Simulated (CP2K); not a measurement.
# Two attempts at CH7NO2Si (SMILES OCN[SiH2]O)

Wanted: energy and gradient of CH7NO2Si, MNDO.

The results are computed with CP2K 2026.2.

## 1. Starting point

CH7NO2Si has 12 atoms, charge 0, and is taken as a singlet. As SMILES, `OCN[SiH2]O`. Geometry: a rough force-field guess. This is one conformer, not always the lowest.

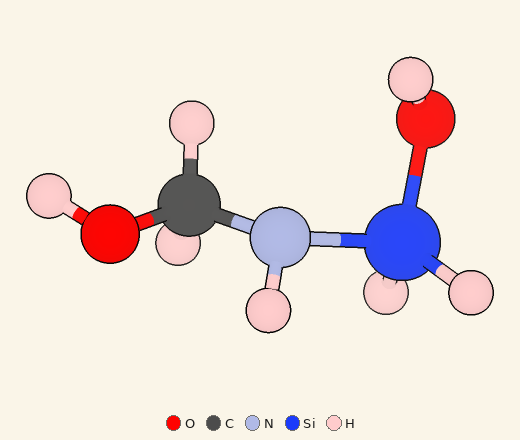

Viewed from a chosen angle; oxygen red, carbon dark grey, nitrogen light blue, silicon blue, hydrogen pink.

## 2. The input as first written

Contents of molecule.pdb:

```
HETATM    1 O    MOL A   1      -2.038  -0.970   0.693  1.00  0.00           O
HETATM    2 C    MOL A   1      -1.017  -0.613  -0.180  1.00  0.00           C
HETATM    3 N    MOL A   1      -0.053   0.071   0.591  1.00  0.00           N
HETATM    4 Si   MOL A   1       1.600   0.466   0.060  1.00  0.00          SI
HETATM    5 O    MOL A   1       1.269   1.611  -1.092  1.00  0.00           O
HETATM    6 H    MOL A   1      -2.805  -1.236   0.114  1.00  0.00           H
HETATM    7 H    MOL A   1      -1.361   0.027  -0.985  1.00  0.00           H
HETATM    8 H    MOL A   1      -0.599  -1.531  -0.609  1.00  0.00           H
HETATM    9 H    MOL A   1       0.044  -0.412   1.530  1.00  0.00           H
HETATM   10 H    MOL A   1       2.297   1.008   1.218  1.00  0.00           H
HETATM   11 H    MOL A   1       2.129  -0.749  -0.506  1.00  0.00           H
HETATM   12 H    MOL A   1       0.611   2.272  -0.800  1.00  0.00           H
END
```

Contents of mol.inp:

```
&GLOBAL
  PROJECT_NAME mol
  RUN_TYPE ENERGY_FORCE
  PRINT_LEVEL MEDIUM
&END
&FORCE_EVAL
  METHOD QS
  &DFT
    CHARGE 1
    ! Quickstep
    &QS
      METHOD MNDO
      EPS_DEFAULT 1.0E-10
      &SE
        &COULOMB
          CUTOFF [angstrom] 50
          RC_RANGE [angstrom] 0
        &END
        &EXCHANGE
          CUTOFF [angstrom] 50
          RC_RANGE [angstrom] 0
        &END
      &END
    &END
    &POISSON
      PERIODIC NONE
      POISSON_SOLVER ANALYTIC
    &END
    &SCF
      SCF_GUESS ATOMIC
      EPS_SCF 1.0E-06
      MAX_SCF 150
      &DIAGONALIZATION
        ALGORITHM STANDARD
      &END
      &MIXING
        METHOD DIRECT_P_MIXING
        ALPHA 0.4
      &END
    &END
    ! extra output
    &PRINT
      &MOMENTS
        PERIODIC F
        REFERENCE COM
        MAX_MOMENT 1
      &END
      &MO ON
        ENERGIES T
        OCCUPATION_NUMBERS T
        NDIGITS 6
        &EACH
          QS_SCF 0
        &END
        ADD_LAST NUMERIC
      &END
      &HIRSHFELD OFF
      &END
    &END
  &END
  &SUBSYS
    ! vacuum box
    &CELL
      ABC 13.1 11.8 10.6
      PERIODIC NONE
    &END
    &TOPOLOGY
      COORD_FILE_NAME molecule.pdb
      COORD_FILE_FORMAT PDB
      CONN_FILE_FORMAT OFF
      &CENTER_COORDINATES
      &END
    &END
  &END
  ! extra output
  &PRINT
    &FORCES ON
    &END
  &END
&END
```

Run with:

```sh
$ OMP_NUM_THREADS=1 cp2k.psmp -i mol.inp > mol.out 2>&1
```

What it wrote:

```text
CP2K| version string:                                       CP2K version 2026.2
 CP2K| Input file name                                                   mol.inp

 GLOBAL| Basis set file name                                           BASIS_SET
 GLOBAL| Potential file name                                           POTENTIAL
 GLOBAL| Coordinate file name                                       molecule.pdb
 GLOBAL| Method name                                                        CP2K
 GLOBAL| Project name                                                        mol
 GLOBAL| Run type                                                   ENERGY_FORCE
 GLOBAL| FFT library                                                       FFTW3
 GLOBAL| Diagonalization library                                       ScaLAPACK
 GLOBAL| Global print level                                               MEDIUM
 GLOBAL| Total number of message passing processes                             1
 GLOBAL| Number of threads for this process                                    1
 GLOBAL| CPU model name           Intel(R) Xeon(R) Platinum 8259CL CPU @ 2.50GHz

 CELL| Volume [angstrom^3]:                                          1638.548000
 CELL| Vector a [angstrom]:      13.100     0.000     0.000   |a| =    13.100000
 CELL| Vector b [angstrom]:       0.000    11.800     0.000   |b| =    11.800000
 CELL| Vector c [angstrom]:       0.000     0.000    10.600   |c| =    10.600000
 CELL| Angle (b,c), alpha [degree]:                                    90.000000
 CELL| Angle (a,c), beta  [degree]:                                    90.000000
 CELL| Angle (a,b), gamma [degree]:                                    90.000000
 CELL| Numerically orthorhombic:                                             YES
 CELL| Periodicity                                                          NONE

                                   2008 - 2015

 SEMIEMPIRICAL|                             Coulomb Integral cutoff/taper values
 SEMIEMPIRICAL| Cutoff [a.u.]                                             94.486
 SEMIEMPIRICAL| Taper  [a.u.]                                             94.486
 SEMIEMPIRICAL| Range  [a.u.]                                              0.000

 SEMIEMPIRICAL|                            Exchange Integral cutoff/taper values
 SEMIEMPIRICAL| Cutoff [a.u.]                                             94.486
 SEMIEMPIRICAL| Taper  [a.u.]                                             94.486
 SEMIEMPIRICAL| Range  [a.u.]                                              0.000

 *******************************************************************************
 *   ___                                                                       *
 *  /   \                                                                      *
 * [ABORT]                                                                     *
 *  \___/            Use the LSD option for an odd number of electrons         *
 *    |                                                                        *
 *  O/|                                                                        *
 * /| |                                                                        *
 * / \                                                   qs_environment.F:2033 *
 *******************************************************************************

 ===== Routine Calling Stack =====

            2 qs_init_subsys
            1 CP2K
```

Run time: 1.3 s. Hardware: 1 thread of Intel Xeon Platinum 8259CL at 2.50GHz (Skylake/Cascade Lake), shared host; peak memory 0.17 GiB.

## 3. Reading the log

The program refused the input.

The log says `\___/            Use the LSD option for an odd number of electrons`. The fault: the electron count doesn't fit the spin or reference typed: an even count needs an odd multiplicity, an odd count an even one. To mend it: charge 0 in place of 1. That is the species meant; for the charge typed, the multiplicity would have to change.

## 4. Try two

molecule.pdb is that of step 2.

Contents of molecule.inp:

```
&GLOBAL
    PROJECT_NAME molecule
    RUN_TYPE ENERGY_FORCE
    PRINT_LEVEL MEDIUM
&END GLOBAL
&FORCE_EVAL
    METHOD QS
    &DFT
        CHARGE 0
        MULTIPLICITY 1
        &QS
            METHOD MNDO
            EPS_DEFAULT 1.0E-10
            &SE
                &COULOMB
                    CUTOFF [angstrom] 50
                    RC_RANGE [angstrom] 0
                &END COULOMB
                &EXCHANGE
                    CUTOFF [angstrom] 50
                    RC_RANGE [angstrom] 0
                &END EXCHANGE
            &END SE
        &END QS
        &POISSON
            PERIODIC NONE
            POISSON_SOLVER ANALYTIC
        &END POISSON
        &SCF
            SCF_GUESS ATOMIC
            EPS_SCF 1.0E-06
            MAX_SCF 150
            &DIAGONALIZATION
                ALGORITHM STANDARD
            &END DIAGONALIZATION
            &MIXING
                METHOD DIRECT_P_MIXING
                ALPHA 0.4
            &END MIXING
        &END SCF
        &PRINT
            &MOMENTS
                PERIODIC F
                REFERENCE COM
                MAX_MOMENT 1
            &END MOMENTS
            &MO ON
                ENERGIES T
                OCCUPATION_NUMBERS T
                NDIGITS 6
                &EACH
                    QS_SCF 0
                &END EACH
                ADD_LAST NUMERIC
            &END MO
            &HIRSHFELD OFF
            &END HIRSHFELD
        &END PRINT
    &END DFT
    &SUBSYS
        &CELL
            ABC [angstrom] 13.1 11.8 10.6
            PERIODIC NONE
        &END CELL
        &TOPOLOGY
            COORD_FILE_NAME molecule.pdb
            COORD_FILE_FORMAT PDB
            CONN_FILE_FORMAT OFF
            &CENTER_COORDINATES
            &END CENTER_COORDINATES
        &END TOPOLOGY
    &END SUBSYS
    &PRINT
        &FORCES ON
        &END FORCES
    &END PRINT
&END FORCE_EVAL
```

Run with:

```sh
$ OMP_NUM_THREADS=1 cp2k.psmp -i molecule.inp > molecule.out 2>&1
```

What it wrote:

```text
CP2K| version string:                                       CP2K version 2026.2
[...]
 GLOBAL| Method name                                                        CP2K
[...]
 GLOBAL| Run type                                                   ENERGY_FORCE
[...]
                             - Atoms:                                         12
[...]
                             - Spherical basis functions:                     27
[...]
 Number of electrons:                                                         32
[...]
     1 P_Mix/Diag. 0.40E+00    0.0     0.76245262       -34.6532844353 -3.47E+01
[...]
    18 DIIS/Diag.  0.64E-07    0.0     0.00000012       -42.9495585133 -1.75E-12
  *** SCF run converged in    18 steps ***
  Core-core repulsion energy [eV]:                           2473.52667219335444
  Core Hamiltonian energy [eV]:                             -1895.77082645561381
  Two-electron integral energy [eV]:                        -3492.94553782537287
  Electronic energy [eV]:                                   -3642.24359536830025
  Total energy [eV]:                                        -1168.71692317494558
  Atomic reference energy [eV]:                              1162.97898208329980
  Heat of formation [kcal/mol]:                              -132.32007548420899
[...]
 SE_DIPOLE| Moment [Debye]         -0.62917066       0.54908312       0.34781436
 SE_DIPOLE| Derivative [a.u.]       0.00000000       0.00000000       0.00000000
 ENERGY| Total FORCE_EVAL ( QS ) energy [hartree]            -42.949558513296964
 FORCES| Atomic forces [hartree/bohr]
 FORCES|   Atom     x               y               z               |f|
 FORCES|      1 -6.05372836E-02 -1.84488790E-02 -3.06640104E-02   7.03235763E-02
 FORCES|      2 -4.86307121E-03 -6.08753241E-03  1.72776871E-02   1.89532578E-02
 FORCES|      3  5.63359741E-02 -8.06436663E-03  6.52470034E-02   8.65791397E-02
 FORCES|      4 -9.38952620E-03 -1.46554041E-02  1.07361705E-02   2.04501694E-02
 FORCES|      5 -2.31123734E-02  3.08017179E-02  1.93441330E-02   4.30943512E-02
 FORCES|      6  2.86041194E-02  1.01685729E-02  3.55751854E-02   4.67673961E-02
 FORCES|      7 -1.15051351E-02  1.72914229E-02 -2.72788650E-02   3.42855350E-02
 FORCES|      8  1.06384978E-02 -2.51596396E-02 -2.04966951E-02   3.41511290E-02
 FORCES|      9 -6.40679272E-03  2.59094200E-02 -3.23102805E-02   4.19082243E-02
 FORCES|     10 -9.39761669E-03 -1.01222406E-02 -2.29859516E-02   2.68165793E-02
 FORCES|     11 -2.26379180E-04  2.21050338E-02  6.73688546E-03   2.31099415E-02
 FORCES|     12  2.98595867E-02 -2.37381051E-02 -2.11812620E-02   4.36318509E-02
 FORCES| Sum    -1.13797860E-15  8.04911693E-16 -8.77770079E-16
[...]
```

Wall time 1.4 s (1 thread of Intel Xeon Platinum 8259CL at 2.50GHz (Skylake/Cascade Lake), shared host); peak memory 0.19 GiB.

## 5. Summary of results

At MNDO:

| quantity | value |
| --- | --- |
| total energy | -42.94956 Eh |
| dipole moment | 0.90 D |
| HOMO energy | -9.80 eV |
| heat of formation at this unrelaxed shape | -132.3 kcal/mol |
| largest force on an atom | 4.452 eV/Å |

What this shows: Mulliken charges run from -0.69 on N3 to +1.53 on Si4. The largest force is 4.45 eV/Å: the shape isn't a stationary point for this species at this level.
